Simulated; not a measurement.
**(11,0) C nanotube: bands under strain**

Aim: is the (11,0) C nanotube a metal or a semiconductor?

Program: an electronic-structure code. Level of theory: DFT PBE, plane waves, PAW; relaxation of a wire's period, in the first sound run; inputs show where later runs differ. Results are calculated unless marked as measured.

## 1. Set-up

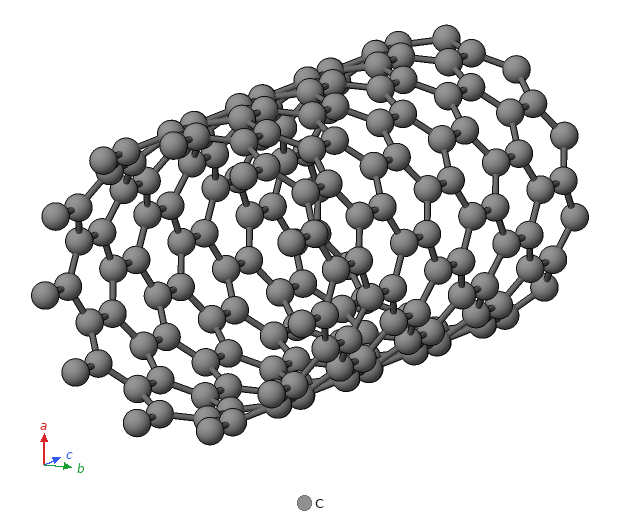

The starting structure, seen at a slant to the c axis (carbon grey). 1×1×4 cells are drawn. Some periodic images of atoms are drawn too.

The cell holds 44 atoms: 44 C. Cell: a = 15.412 Å, b = 15.324 Å, c = 4.260 Å, α = 90.0°, β = 90.0°, γ = 90.0°. Vacuum lies along a and b. The structure's axis is c.

## 2. Relaxing the period

Band widths follow the bond lengths, so the wire is relaxed first. The atoms and the third cell vector are free; the box across stays fixed as vacuum. A Fermi-Dirac smearing is set since the result may be a metal. The pressure printed is a third of the stress's trace over the whole box, vacuum included; only the stress along the axis is relaxed.

The input, input.yaml:

```yaml
crystal:
  lattice:
    - [15.412, 0.0, 0.0]
    - [0.0, 15.324, 0.0]
    - [0.0, 0.0, 4.26]
  atoms:
    - { symbol: C, position: [0.231924367, 0.579167139, 0.0] }
    - { symbol: C, position: [0.231924367, 0.420839522, 0.0] }
    - { symbol: C, position: [0.317033987, 0.712360807, 0.0] }
    - { symbol: C, position: [0.317033987, 0.287645854, 0.0] }
    - { symbol: C, position: [0.460231524, 0.778132477, 0.0] }
    - { symbol: C, position: [0.460231524, 0.221874184, 0.0] }
    - { symbol: C, position: [0.616052772, 0.755600107, 0.0] }
    - { symbol: C, position: [0.616052772, 0.244406554, 0.0] }
    - { symbol: C, position: [0.735025585, 0.651917567, 0.0] }
    - { symbol: C, position: [0.735025585, 0.348089094, 0.0] }
    - { symbol: C, position: [0.779376937, 0.500003331, 0.0] }
    - { symbol: C, position: [0.231924367, 0.579167139, 0.333333333] }
    - { symbol: C, position: [0.231924367, 0.420839522, 0.333333333] }
    - { symbol: C, position: [0.317033987, 0.712360807, 0.333333333] }
    - { symbol: C, position: [0.317033987, 0.287645854, 0.333333333] }
    - { symbol: C, position: [0.460231524, 0.778132477, 0.333333333] }
    - { symbol: C, position: [0.460231524, 0.221874184, 0.333333333] }
    - { symbol: C, position: [0.616052772, 0.755600107, 0.333333333] }
    - { symbol: C, position: [0.616052772, 0.244406554, 0.333333333] }
    - { symbol: C, position: [0.735025585, 0.651917567, 0.333333333] }
    - { symbol: C, position: [0.735025585, 0.348089094, 0.333333333] }
    - { symbol: C, position: [0.779376937, 0.500003331, 0.333333333] }
    - { symbol: C, position: [0.220607319, 0.500003331, 0.5] }
    - { symbol: C, position: [0.26495867, 0.651917567, 0.5] }
    - { symbol: C, position: [0.26495867, 0.348089094, 0.5] }
    - { symbol: C, position: [0.383931484, 0.755600107, 0.5] }
    - { symbol: C, position: [0.383931484, 0.244406554, 0.5] }
    - { symbol: C, position: [0.539752732, 0.778132477, 0.5] }
    - { symbol: C, position: [0.539752732, 0.221874184, 0.5] }
    - { symbol: C, position: [0.682950269, 0.712360807, 0.5] }
    - { symbol: C, position: [0.682950269, 0.287645854, 0.5] }
    - { symbol: C, position: [0.768059889, 0.579167139, 0.5] }
    - { symbol: C, position: [0.768059889, 0.420839522, 0.5] }
    - { symbol: C, position: [0.220607319, 0.500003331, 0.833333333] }
    - { symbol: C, position: [0.26495867, 0.651917567, 0.833333333] }
    - { symbol: C, position: [0.26495867, 0.348089094, 0.833333333] }
    - { symbol: C, position: [0.383931484, 0.755600107, 0.833333333] }
    - { symbol: C, position: [0.383931484, 0.244406554, 0.833333333] }
    - { symbol: C, position: [0.539752732, 0.778132477, 0.833333333] }
    - { symbol: C, position: [0.539752732, 0.221874184, 0.833333333] }
    - { symbol: C, position: [0.682950269, 0.712360807, 0.833333333] }
    - { symbol: C, position: [0.682950269, 0.287645854, 0.833333333] }
    - { symbol: C, position: [0.768059889, 0.579167139, 0.833333333] }
    - { symbol: C, position: [0.768059889, 0.420839522, 0.833333333] }
kpoints:
  mp_grid: { grid: [1, 1, 19] }
scf:
  occupations: { method: fermi_dirac, width: 0.05 }
hamiltonian:
  xc: pbe
relax:
  cell: { fix: [a, b, alpha, beta, gamma] }
  max_steps: 45
  f_tol: 0.03
```

On the command line:

```
$ dft run input.yaml --threads 4 --pin off --max-ram 16384MiB --backend cpu --events-out ev --progress --plain --runs-dir out
```

Numbers of over 12 decimals in the logs are rounded to 6 here.

Log:

```text
Engine: dft, aarch64-unknown-linux-gnu
Pseudopotentials: kind: paw
Pseudopotential: C, paw, valence charge 4, recommended cutoff 420 eV (normal), C.paw
Functional definition: PBE
  parameter kappa = 0.804
  parameter beta = 0.066725
  exchange = pbe_x(kappa = kappa, mu = beta*pi^2/3)
  correlation = pbe_c(beta = beta)
Crystal: 44 atoms, lattice volume = 1006.099 Å³
Basis set: ecut = 420 eV, 19587 PW (Γ), exchange–correlation on 216×216×60 points (8 copies of the dense FFT grid, shifted against one another)
Bands: 132, of which v1, the nominal top of the filled ones, is band 88 counted from 1 (87 counted from 0)
Symmetry: 8 space group operations
Space group: Pmma (ITA 51), of the structure as read, at distance tolerance 1.0e-4 Å
k-points: 10 of 19
Non-local potential: C, projectors of the file, l = 0: 2, l = 1: 2, l = 2: 1
PAW form: soft (Blöchl's): semilocal exchange-correlation on the pseudo side does not see the compensation charge
PAW one-centre angular grid: C, 110 points (default); XC on 64 Gauss nodes
Initial density: superposition of atomic densities (neutral atoms: chi_scale 0, normalization atom), corrected by the library's trained network
Initial wavefunctions: pseudopotential atomic-orbital guess
Functional: x = pbe(κ = 0.804, μ = 0.219515), c = pbe(β = 0.066725)
SCF iter   1: F=—  HF=-11036.684996 eV  |F-HF|=—  |Δ(HF+E_count)|=         —  Δρ=2.61e-3  dr2=9.51e-2  ethr=1.77e-3  ⟨swp⟩=12.1  Hψ=8717  notcnv=0  defer=226
preconditioner: auto → Resta (q_TF=auto, 2.040 Å⁻¹)  ε∞=2.2  [insulator: Δε(μ)=0.799 eV  Ē_g=14.393 eV  σ=0.050 eV  W_gap=1.00  n_scr=144 (ndim 8)  ℏωp=15.5 eV  f_vac=0.584  D(μ)=0.00/eV (n_scr^D=0)  ε∞_Penn≈2.2  vacuum switching on, ρ_ref=1.5e-2 e/Å³]
SCF iter   2: F=—  HF=-11036.693226 eV  |F-HF|=—  |Δ(HF+E_count)|=   8.23e-3  Δρ=1.30e-3  dr2=1.19e-2  ethr=5.40e-5  ⟨swp⟩=2.0  Hψ=2067  notcnv=0  defer=321
SCF iter   3: F=—  HF=-11036.698998 eV  |F-HF|=—  |Δ(HF+E_count)|=   5.77e-3  Δρ=4.19e-4  dr2=1.30e-3  ethr=6.78e-6  ⟨swp⟩=2.2  Hψ=1478  notcnv=0  defer=321
SCF iter   4: F=—  HF=-11036.703676 eV  |F-HF|=—  |Δ(HF+E_count)|=   4.68e-3  Δρ=6.09e-5  dr2=3.13e-5  ethr=7.41e-7  ⟨swp⟩=3.0  Hψ=2092  notcnv=0  defer=321
SCF iter   5: F=—  HF=-11036.704195 eV  |F-HF|=—  |Δ(HF+E_count)|=   5.20e-4  Δρ=2.54e-5  dr2=2.51e-5  ethr=1.78e-8  ⟨swp⟩=2.0  Hψ=1909  notcnv=0  defer=323
SCF iter   6: F=—  HF=-11036.704190 eV  |F-HF|=—  |Δ(HF+E_count)|=   5.06e-6  Δρ=7.49e-6  dr2=9.22e-7  ethr=1.42e-8  ⟨swp⟩=2.0  Hψ=1547  notcnv=0  defer=323
SCF iter   7: F=—  HF=-11036.704191 eV  |F-HF|=—  |Δ(HF+E_count)|=   7.45e-7  Δρ=3.47e-6  dr2=2.97e-7  ethr=5.68e-11  ⟨swp⟩=5.0  Hψ=4473  notcnv=0
SCF iter   8: F=-11036.704191 eV  HF=-11036.704191 eV  |F-HF|=2.58e-8  |Δ(HF+E_count)|=   2.70e-7  Δρ=1.05e-6  dr2=7.36e-9  ethr=5.68e-11  ⟨swp⟩=4.0  Hψ=3789  notcnv=0
SCF 1 converged in 8 iterations: F = -11036.704191 eV  dr2 = 7.36e-9
  greatest PAW one-centre occupation: 0.675 electrons in one spin orbital (limit 2), on the C atom at site 38 (counted from 0), in its partial waves of l = 0
relax step   1: F+E_penalty+E_count = -11036.70419128 eV  Δ(F+E_penalty+E_count) = +0.000e0 eV  max|allowed force component| = 2.543e-1 eV/Å  Δτ_max = 0.0000 Å  P = +1.969 GPa  Ω = 1006.099 Å³  fix = [a, b, alpha, beta, gamma]  reactions: a +2.203, b +2.203 GPa  (8 SCF iters, dr2 threshold 1.00e-7 eV, accepted)
Crystal: 44 atoms, lattice volume = 1007.338 Å³
Basis set: ecut = 420 eV, 19619 PW (Γ), exchange–correlation on 216×216×60 points (8 copies of the dense FFT grid, shifted against one another)
Initial density: handed on by an earlier stage of this run
Initial wavefunctions: those handed on with the density
iter 1 solved again at ethr=2.67e-4 eV; its pass at ethr=3.10e-3 eV (dr2=4.70e-1 eV) is discarded
SCF iter   1: F=—  HF=-11036.975291 eV  |F-HF|=—  |Δ(HF+E_count)|=         —  Δρ=7.29e-3  dr2=4.61e-1  ethr=2.67e-4  ⟨swp⟩=5.8  Hψ=5814  notcnv=0  defer=1
preconditioner: auto → Resta (q_TF=auto, 2.040 Å⁻¹)  ε∞=2.2  [insulator: Δε(μ)=0.864 eV  Ē_g=14.184 eV  σ=0.050 eV  W_gap=1.00  n_scr=144 (ndim 8)  ℏωp=15.5 eV  f_vac=0.582  D(μ)=0.00/eV (n_scr^D=0)  ε∞_Penn≈2.2  vacuum switching on, ρ_ref=1.5e-2 e/Å³]
SCF iter   2: F=—  HF=-11036.847077 eV  |F-HF|=—  |Δ(HF+E_count)|=   1.28e-1  Δρ=2.76e-3  dr2=3.34e-2  ethr=2.62e-4  ⟨swp⟩=4.6  Hψ=2568  notcnv=0  defer=31
SCF iter   3: F=—  HF=-11036.840231 eV  |F-HF|=—  |Δ(HF+E_count)|=   6.85e-3  Δρ=9.10e-4  dr2=4.81e-3  ethr=1.90e-5  ⟨swp⟩=2.3  Hψ=1772  notcnv=0  defer=32
SCF iter   4: F=—  HF=-11036.839279 eV  |F-HF|=—  |Δ(HF+E_count)|=   9.52e-4  Δρ=5.78e-5  dr2=2.83e-5  ethr=2.73e-6  ⟨swp⟩=2.0  Hψ=1696  notcnv=0  defer=32
SCF iter   5: F=—  HF=-11036.839741 eV  |F-HF|=—  |Δ(HF+E_count)|=   4.62e-4  Δρ=1.91e-5  dr2=2.06e-5  ethr=2.50e-9  ⟨swp⟩=5.0  Hψ=4740  notcnv=0
SCF iter   6: F=-11036.839736 eV  HF=-11036.839737 eV  |F-HF|=1.72e-6  |Δ(HF+E_count)|=   3.23e-6  Δρ=7.71e-6  dr2=2.00e-6  ethr=2.50e-9  ⟨swp⟩=3.0  Hψ=4286  notcnv=0
SCF 2 converged in 6 iterations: F = -11036.839736 eV  dr2 = 2.00e-6
  greatest PAW one-centre occupation: 0.672 electrons in one spin orbital (limit 2), on the C atom at site 33 (counted from 0), in its partial waves of l = 0
relax step   2: F+E_penalty+E_count = -11036.83973569 eV  Δ(F+E_penalty+E_count) = -1.355e-1 eV  max|allowed force component| = 1.663e-1 eV/Å  Δτ_max = 0.0306 Å  P = +0.627 GPa  Ω = 1007.338 Å³  energy of the carried Pulay correction = -1.615e-3 eV  fix = [a, b, alpha, beta, gamma]  reactions: a +0.680, b +0.680 GPa  (6 SCF iters, dr2 threshold 4.40e-6 eV, accepted)
Crystal: 44 atoms, lattice volume = 1008.404 Å³
Basis set: ecut = 420 eV, 19627 PW (Γ), exchange–correlation on 216×216×60 points (8 copies of the dense FFT grid, shifted against one another)
iter 1 solved again at ethr=4.22e-5 eV; its pass at ethr=3.10e-3 eV (dr2=7.42e-2 eV) is discarded
SCF iter   1: F=—  HF=-11036.880475 eV  |F-HF|=—  |Δ(HF+E_count)|=         —  Δρ=3.00e-3  dr2=7.88e-2  ethr=4.22e-5  ⟨swp⟩=3.2  Hψ=4950  notcnv=0  defer=1
preconditioner: auto → Resta (q_TF=auto, 2.040 Å⁻¹)  ε∞=2.2  [insulator: Δε(μ)=0.904 eV  Ē_g=14.178 eV  σ=0.050 eV  W_gap=1.00  n_scr=144 (ndim 8)  ℏωp=15.5 eV  f_vac=0.581  D(μ)=0.00/eV (n_scr^D=0)  ε∞_Penn≈2.2  vacuum switching on, ρ_ref=1.5e-2 e/Å³]
SCF iter   2: F=—  HF=-11036.858118 eV  |F-HF|=—  |Δ(HF+E_count)|=   2.24e-2  Δρ=1.15e-3  dr2=5.94e-3  ethr=4.22e-5  ⟨swp⟩=2.0  Hψ=2193  notcnv=0
SCF iter   3: F=—  HF=-11036.856811 eV  |F-HF|=—  |Δ(HF+E_count)|=   1.31e-3  Δρ=3.73e-4  dr2=7.85e-4  ethr=3.38e-6  ⟨swp⟩=3.0  Hψ=2051  notcnv=0
[...]
SCF 5 converged in 5 iterations: F = -11036.860339 eV  dr2 = 9.20e-11
  greatest PAW one-centre occupation: 0.671 electrons in one spin orbital (limit 2), on the C atom at site 43 (counted from 0), in its partial waves of l = 0
relax step   5: F+E_penalty+E_count = -11036.86033893 eV  Δ(F+E_penalty+E_count) = -2.675e-3 eV  max|allowed force component| = 1.404e-3 eV/Å  Δτ_max = 0.0000 Å  P = -0.002 GPa  Ω = 1008.442 Å³  fix = [a, b, alpha, beta, gamma]  reactions: a -0.003, b -0.001 GPa  stress off target by 3.75e-3 GPa on what of the cell is left free  SCF on the basis re-selected at this cell (its energy is not comparable with the rows above)  (5 SCF iters)
basis re-selected at this cell: Δ(F+E_penalty+E_count) = -2.675e-3 eV, ΔP = +0.006 GPa vs the last step (what re-selecting the basis moved, of the pressure what is left beyond the Pulay correction that the steps carried, after the strain that the cell walked since its last selection, with what the two solves' SCF thresholds leave and, on support functions, any second-order correction that the steps lacked; it is no m [...]
SCF converged after 5 iterations
Free energy (F): -11036.860339 eV
Harris-Foulkes:  -11036.860339 eV  (|F-HF|=4.11e-10)
Internal energy: -11036.860308 eV  (E = F + TS)
E sigma→0 (E₀):  -11036.860323 eV
Entropy (-TS):   -0.000031 eV (-0.001 meV/atom)
Fermi energy:    0.155667 eV
--- Per-component energies (eV) ---
  E_band       = -1599.770416
  E_kinetic    = 3992.381133
  E_local      = -34530.714453  (includes V_loc(G=0)·N_el)
  E_nonlocal   = 1199.675772
  E_hartree    = 15323.609716
  E_xc         = -2108.431994
  E_vxc        = -2609.999557  (∫ρ·V_xc dr)
  E_paw        = -4370.309742  (= ΣΔE_a)
  E_vpaw       = -298.333749  (= ΣTr[D̂ρ^β])
  E_aug_tail   = 0.000328  (compensation charges beyond the density's cutoff)
  E_ewald      = 9456.928932
  E_smearing   = -0.000031  (= −TS)
  E_closure    = -0.000000  (closes the sum)
  Σ components = -11036.860339   (vs F -11036.860339, Δ=0.00e0)
--- Forces (eV/Å), atoms counted from 1 ---
  atom   1  C     -0.00004953     0.00003347    -0.00128394
  atom   2  C     -0.00004953    -0.00003347    -0.00128394
  atom   3  C      0.00005857     0.00007353    -0.00133671
  atom   4  C      0.00005857    -0.00007353    -0.00133671
  atom   5  C      0.00001848     0.00004272    -0.00136441
  atom   6  C      0.00001848    -0.00004272    -0.00136441
  atom   7  C     -0.00004776     0.00006407    -0.00140418
  atom   8  C     -0.00004776    -0.00006407    -0.00140418
  atom   9  C      0.00000106     0.00009967    -0.00130056
  atom  10  C      0.00000106    -0.00009967    -0.00130056
  atom  11  C      0.00003656     0.00000000    -0.00128808
  atom  12  C     -0.00004953     0.00003347     0.00128394
  atom  13  C     -0.00004953    -0.00003347     0.00128394
  atom  14  C      0.00005857     0.00007353     0.00133671
  atom  15  C      0.00005857    -0.00007353     0.00133671
  atom  16  C      0.00001848     0.00004272     0.00136441
  atom  17  C      0.00001848    -0.00004272     0.00136441
  atom  18  C     -0.00004776     0.00006407     0.00140418
  atom  19  C     -0.00004776    -0.00006407     0.00140418
  atom  20  C      0.00000106     0.00009967     0.00130056
  atom  21  C      0.00000106    -0.00009967     0.00130056
  atom  22  C      0.00003656     0.00000000     0.00128808
  atom  23  C     -0.00003656     0.00000000    -0.00128808
  atom  24  C     -0.00000106     0.00009967    -0.00130056
  atom  25  C     -0.00000106    -0.00009967    -0.00130056
  atom  26  C      0.00004776     0.00006407    -0.00140418
  atom  27  C      0.00004776    -0.00006407    -0.00140418
  atom  28  C     -0.00001848     0.00004272    -0.00136441
  atom  29  C     -0.00001848    -0.00004272    -0.00136441
  atom  30  C     -0.00005857     0.00007353    -0.00133671
  atom  31  C     -0.00005857    -0.00007353    -0.00133671
  atom  32  C      0.00004953     0.00003347    -0.00128394
  atom  33  C      0.00004953    -0.00003347    -0.00128394
  atom  34  C     -0.00003656     0.00000000     0.00128808
  atom  35  C     -0.00000106     0.00009967     0.00130056
  atom  36  C     -0.00000106    -0.00009967     0.00130056
  atom  37  C      0.00004776     0.00006407     0.00140418
  atom  38  C      0.00004776    -0.00006407     0.00140418
  atom  39  C     -0.00001848     0.00004272     0.00136441
  atom  40  C     -0.00001848    -0.00004272     0.00136441
  atom  41  C     -0.00005857     0.00007353     0.00133671
  atom  42  C     -0.00005857    -0.00007353     0.00133671
  atom  43  C      0.00004953     0.00003347     0.00128394
  atom  44  C      0.00004953    -0.00003347     0.00128394
  max |Σ_I F_I| component: 1.73e-18 eV/Å
--- Stress (GPa, compression-positive) ---
       -0.002682       0.000000      -0.000000
        0.000000      -0.000649      -0.000000
       -0.000000      -0.000000      -0.003746
  P = ⅓ Tr σ = -0.0024 GPa (-0.024 kbar)
--- Relaxed structure (4 steps of the walk, 4 accepted, 1 SCFs on fresh bases) ---
  F+E_penalty+E_count = -11036.86033893 eV   max|allowed force component| = 1.404e-3 eV/Å   (the final SCF, on the basis selected at the relaxed cell)
  cell:  # Å, volume = 1008.4417 Å³
    - [15.412, 0.0, 0.0]
    - [0.0, 15.324, 0.0]
    - [0.0, 0.0, 4.269919]
  atoms:
    - { symbol: C, position: [0.229235, 0.579958, 0.000342592] }
    - { symbol: C, position: [0.229235, 0.420042, 0.000342592] }
    - { symbol: C, position: [0.315206, 0.714483, 0.000341718] }
    - { symbol: C, position: [0.315206, 0.285517, 0.000341718] }
    - { symbol: C, position: [0.459840, 0.780918, 0.00034285] }
    - { symbol: C, position: [0.459840, 0.219082, 0.00034285] }
    - { symbol: C, position: [0.617225, 0.758157, 0.000342175] }
    - { symbol: C, position: [0.617225, 0.241843, 0.000342175] }
    - { symbol: C, position: [0.737395, 0.653436, 0.000343155] }
    - { symbol: C, position: [0.737395, 0.346564, 0.000343155] }
    - { symbol: C, position: [0.782197, 0.5, 0.000341765] }
    - { symbol: C, position: [0.229235, 0.579958, 0.332991] }
    - { symbol: C, position: [0.229235, 0.420042, 0.332991] }
    - { symbol: C, position: [0.315206, 0.714483, 0.332992] }
    - { symbol: C, position: [0.315206, 0.285517, 0.332992] }
    - { symbol: C, position: [0.459840, 0.780918, 0.332990] }
    - { symbol: C, position: [0.459840, 0.219082, 0.332990] }
    - { symbol: C, position: [0.617225, 0.758157, 0.332991] }
    - { symbol: C, position: [0.617225, 0.241843, 0.332991] }
    - { symbol: C, position: [0.737395, 0.653436, 0.332990] }
    - { symbol: C, position: [0.737395, 0.346564, 0.332990] }
    - { symbol: C, position: [0.782197, 0.5, 0.332992] }
    - { symbol: C, position: [0.217803, 0.5, 0.500342] }
    - { symbol: C, position: [0.262605, 0.653436, 0.500343] }
    - { symbol: C, position: [0.262605, 0.346564, 0.500343] }
    - { symbol: C, position: [0.382775, 0.758157, 0.500342] }
    - { symbol: C, position: [0.382775, 0.241843, 0.500342] }
    - { symbol: C, position: [0.540160, 0.780918, 0.500343] }
    - { symbol: C, position: [0.540160, 0.219082, 0.500343] }
    - { symbol: C, position: [0.684794, 0.714483, 0.500342] }
    - { symbol: C, position: [0.684794, 0.285517, 0.500342] }
    - { symbol: C, position: [0.770765, 0.579958, 0.500343] }
    - { symbol: C, position: [0.770765, 0.420042, 0.500343] }
    - { symbol: C, position: [0.217803, 0.5, 0.832992] }
    - { symbol: C, position: [0.262605, 0.653436, 0.832990] }
    - { symbol: C, position: [0.262605, 0.346564, 0.832990] }
    - { symbol: C, position: [0.382775, 0.758157, 0.832991] }
    - { symbol: C, position: [0.382775, 0.241843, 0.832991] }
    - { symbol: C, position: [0.540160, 0.780918, 0.832990] }
    - { symbol: C, position: [0.540160, 0.219082, 0.832990] }
    - { symbol: C, position: [0.684794, 0.714483, 0.832992] }
    - { symbol: C, position: [0.684794, 0.285517, 0.832992] }
    - { symbol: C, position: [0.770765, 0.579958, 0.832991] }
    - { symbol: C, position: [0.770765, 0.420042, 0.832991] }
```

Run time: 2.1 min. Hardware: 4 threads of Arm Neoverse V2, shared host; peak memory 3.6 GiB; 8.3 min of CPU time.

Step by step:

```csv
step,energy less that of the first step (eV),largest force component (eV/Å),pressure (GPa),volume (Å³)
1,0.0000,0.2543,1.97,1006.10
2,-0.1355,0.1663,0.63,1007.34
3,-0.1529,0.0551,0.00,1008.40
4,-0.1535,0.0012,-0.01,1008.44
5*,-0.1561,0.0014,0.00,1008.44
```

Relaxation steps marked * repeat the geometry before them on a plane-wave basis chosen anew for their cell, so energy and pressure can jump there.

The run keeps the 8 symmetry operations that it works with, so distortions that break them were not tested.

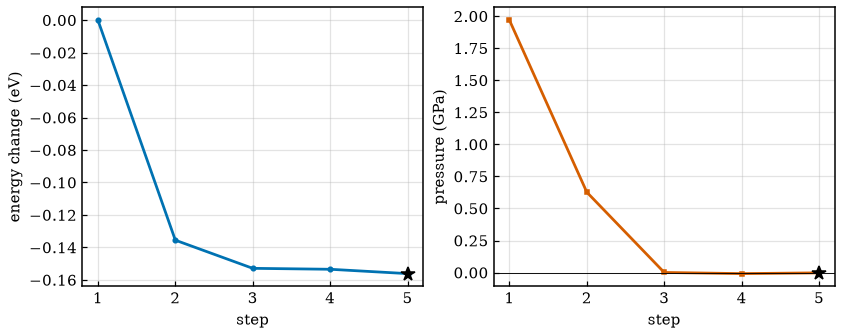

Energy and pressure along the relaxation. Stars mark steps on a basis chosen anew.

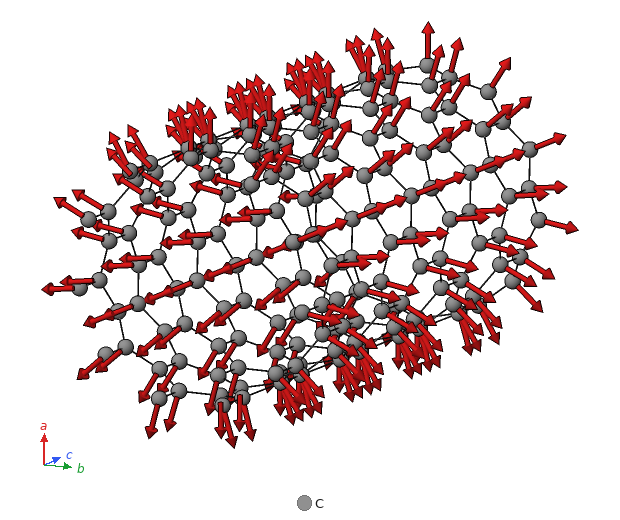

Displacements in the relaxation, exaggerated, measured against the changing cell; the longest in the cell stands for 0.04 Å. 1×1×4 cells are drawn. Some periodic images of atoms are drawn too.

```csv
cell as run,before,after,change
c (Å),4.260,4.270,+0.2 %
```

The atoms that moved most (Å, along periodic axes as changes of fractional coordinates times the final cell, across vacuum about the mean position):

```csv
atom,dx,dy,dz,length
C34,-0.043,0.000,-0.001,0.043
C23,-0.043,0.000,0.001,0.043
C22,0.043,0.000,-0.001,0.043
C11,0.043,0.000,0.001,0.043
C12,-0.042,0.012,-0.001,0.043
C1,-0.042,0.012,0.001,0.043
C13,-0.042,-0.012,-0.001,0.043
C2,-0.042,-0.012,0.001,0.043
```

Numbers from this step:

```yaml
cell_length_along_the_wire: 4.270 Å
```

The cell's length comes to 4.270 Å with spin left out.

(Part 1 of 3 ends here.)

[Logs are printed without paths, hosts, clocks, repeated set-up lines and the standing remarks that a program may print on its own settings, such as how far it seeks lower states.]

[Hosts, paths, dates, database ids (printed as entryN), source tags and the programs' standing remarks are cut or masked in the printed files.]
